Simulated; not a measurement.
C$_{2}$H$_{2}$Al$_{2}$

```tsv
atom	x (Å)	y (Å)	z (Å)
C	-0.1925	1.0808	-2.7907
C	0.6453	0.2025	-3.1602
Al	2.5843	-0.0711	-3.2335
Al	1.5037	1.9876	-2.3449
H	3.3452	-1.3451	-3.7810
H	1.5744	3.4250	-1.7037
```

Geometry: PBE0-D3(BJ)/pcseg-1.

These are results of an electronic-structure code, isolated molecule in a Gaussian basis; Kohn-Sham density functional theory, functional PBE0, not measurements.

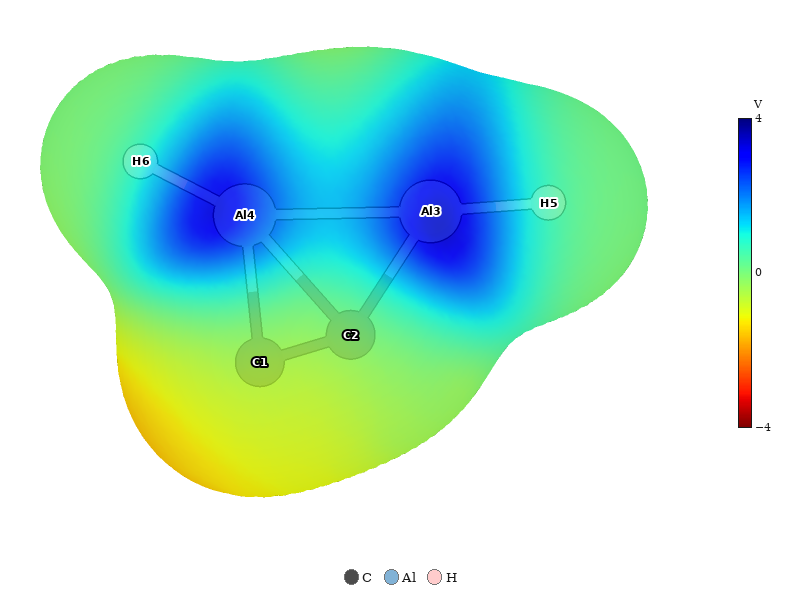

Figure 1. The molecular electrostatic potential painted on the density surface at 0.002 e/bohr³, seen across its widest extent; the colour scale runs from red (negative) to blue (positive).

Question: Where is the surface potential most negative and most positive?

Answer: The most negative region (about −1.6 V) lies over C1, the most positive (about +3.3 V) over Al3.

Question: How polar is the molecule by this calculation?

Answer: Its dipole moment is 3.02 D.

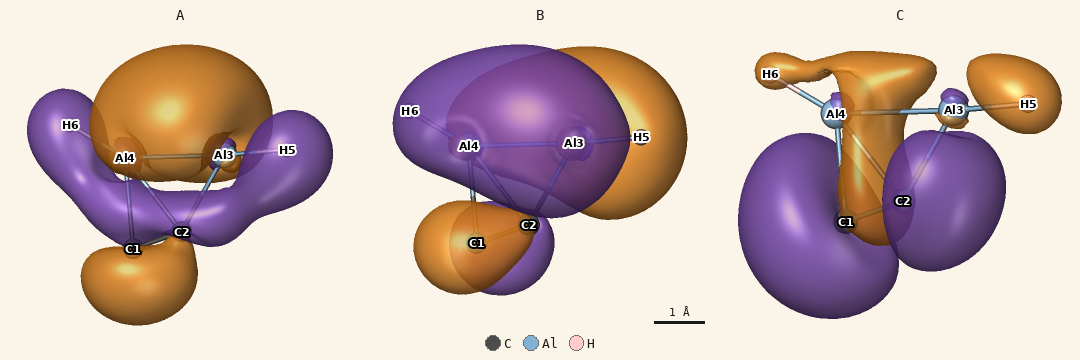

Figure 2. Three frontier orbitals at ±0.06 Å⁻³ᐟ² (orange and purple are the two phases), in no order.

Question: Order the three orbitals by energy and name them.

Answer: C is the HOMO−1 (−7.92 eV). By Hirshfeld shares it lies mainly on C1 (about 55 %), C2 (about 25 %), Al4 (about 10 %) and Al3 (about 5 %); it is symmetric in the molecular plane (an in-plane orbital: σ, lone-pair or in-plane π type). A is the HOMO (−6.53 eV). Its weight (Hirshfeld) is mainly on Al3 (about 40 %), Al4 (about 30 %), C1 (about 15 %) and C2 (about 10 %); it is symmetric in the molecular plane (an in-plane orbital: σ, lone-pair or in-plane π type). B is the LUMO (−2.52 eV). By Hirshfeld shares it lies mainly on Al3 (about 55 %), Al4 (about 25 %), C1 (about 10 %) and C2 (about 5 %); it changes sign across the molecular plane (π type); π-bonding across Al3–Al4; π-antibonding (a node) across C1–Al4.

Question: What is the HOMO–LUMO gap?

Answer: 4.01 eV between the orbital energies.

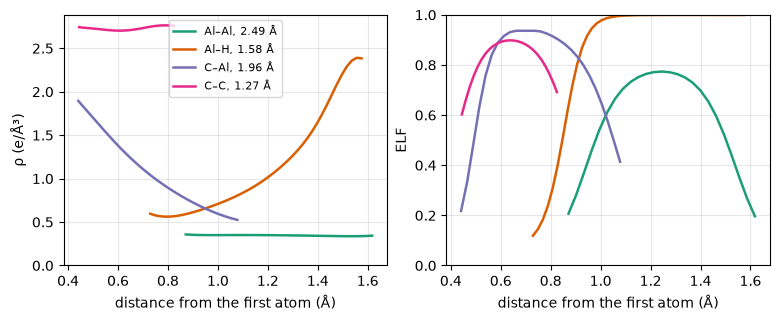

Figure 3. Electron density and electron localisation function along straight lines between neighbouring atoms. The curves leave out the atomic cores.

Question: What can be read from the curves?

Answer: Al–Al (2.49 Å): ρ at the midpoint is about 0.35 e/Å³; the ELF peaks at about 0.75 between the atoms; a covalent bond.
Al–H (1.58 Å): ρ at the midpoint is about 0.56 e/Å³; the ELF climbs to about 1 towards the hydrogen.
C–Al (1.96 Å): ρ at the midpoint is about 0.62 e/Å³; the ELF peaks at about 0.95 in the valence shell of C, 0.7 Å from its nucleus, and is about 0.70 at the midpoint.
C–C (1.27 Å): ρ at the midpoint is about 2.7 e/Å³; the ELF peaks at about 0.90 between the atoms: a multiple bond.

Timing: the run behind this (6 atoms in its input) took 7.5 s of wall time on one thread of Arm Neoverse V1. The command was `dft run input.yaml --threads 1 --pin off --max-ram 2610MiB --events-out events.jsonl --progress --plain --runs-dir runs`. The host was shared, so the time is rough. The program was a development build.
